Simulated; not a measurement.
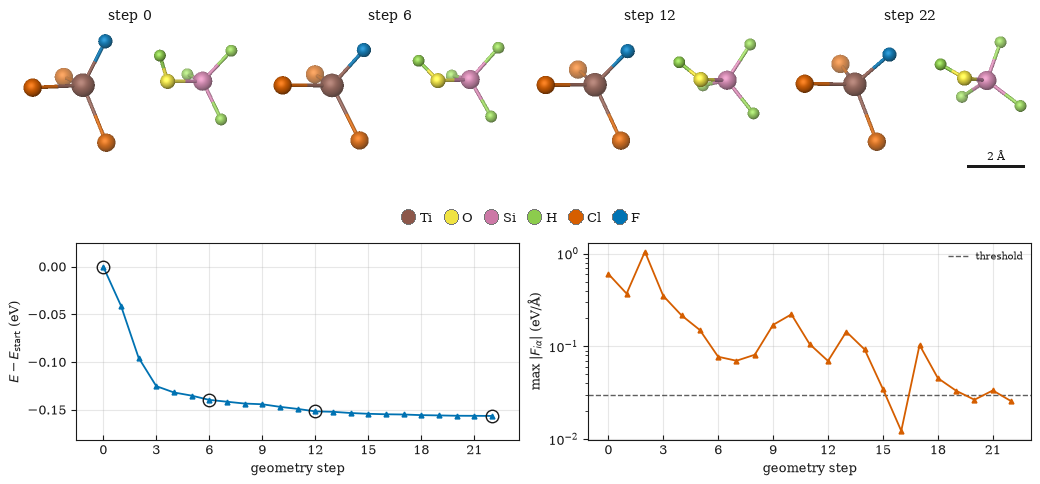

Frames of a relaxation of TiSiH4OCl3F, marked on the history of the run. A ball-and-stick model, seen from a free direction.

The run was meant to prepare an end point of a later path (reaction) calculation, from a guessed geometry; whether the relaxed structure still is that end point isn't judged here.

The calculation used RKS PBE/def2-SVP.

The input:
```yaml
crystal:
  periodic: [false, false, false]
  atoms:
    - { symbol: Ti, position_ang: [0.306443, -0.444287, -0.485776] }
    - { symbol: O, position_ang: [0.034338, 0.038773, 2.58841] }
    - { symbol: Si, position_ang: [-1.390254, -0.410778, 3.390021] }
    - { symbol: H, position_ang: [-2.257918, -1.286533, 2.524947] }
    - { symbol: H, position_ang: [-1.069087, -1.163002, 4.656971] }
    - { symbol: H, position_ang: [-2.124543, 0.855524, 3.712398] }
    - { symbol: Cl, position_ang: [1.984055, 0.087186, -1.774065] }
    - { symbol: Cl, position_ang: [-0.749577, 1.443237, -0.147905] }
    - { symbol: Cl, position_ang: [-1.052771, -1.669508, -1.664476] }
    - { symbol: F, position_ang: [1.028245, -1.563175, 0.724693] }
    - { symbol: H, position_ang: [0.730768, -0.662936, 2.617382] }
basis:
  gaussian: { orbitals: def2-SVP }
hamiltonian:
  xc: pbe
relax:
  f_tol: 0.03
  max_steps: 50
output:
  orbitals: {}
```

Launched with:
```bash
dft run input.yaml --threads 4 --pin off --max-ram 5120MiB --backend cpu --events-out ev --progress --plain --runs-dir out
```

Question: What happens along the run?

Answer: Over 22 geometry steps the energy falls by 0.156 eV. The largest force component goes from 0.61 to 0.026 eV/Å. The forces were under the threshold at step 16 (counted from 0), but the run went on from there. The atom that moves furthest after the best rigid fit is H4 (0.90 Å). Largest moves by element: H 0.90 Å, O 0.73 Å, F 0.50 Å, Cl 0.48 Å, Ti 0.31 Å, Si 0.17 Å. Some distances before and after: Ti1–O2 3.124 → 4.131 Å, Ti1–F10 1.799 → 1.757 Å, Ti1–Cl8 2.189 → 2.172 Å, O2–Si3 1.695 → 1.679 Å. Among the angles between lasting bonds that change: Cl8–Ti1–F10 128.7° → 109.5°, Cl7–Ti1–F10 103.9° → 109.0°, Cl7–Ti1–Cl8 104.6° → 109.6°. Among other motions, groups turn about O2–Si3 by about 25°. Cost: 58 s on 4 threads of Arm Neoverse V2, on a shared host, peak memory 0.26 GiB. From step 0 to 6: Ti and O atoms move most (0.39 Å), energy −0.140 eV. From step 6 to 12: H4 moves most (0.49 Å), energy −0.012 eV. From step 12 to 22: H atoms move most (0.45 Å), energy −0.005 eV.
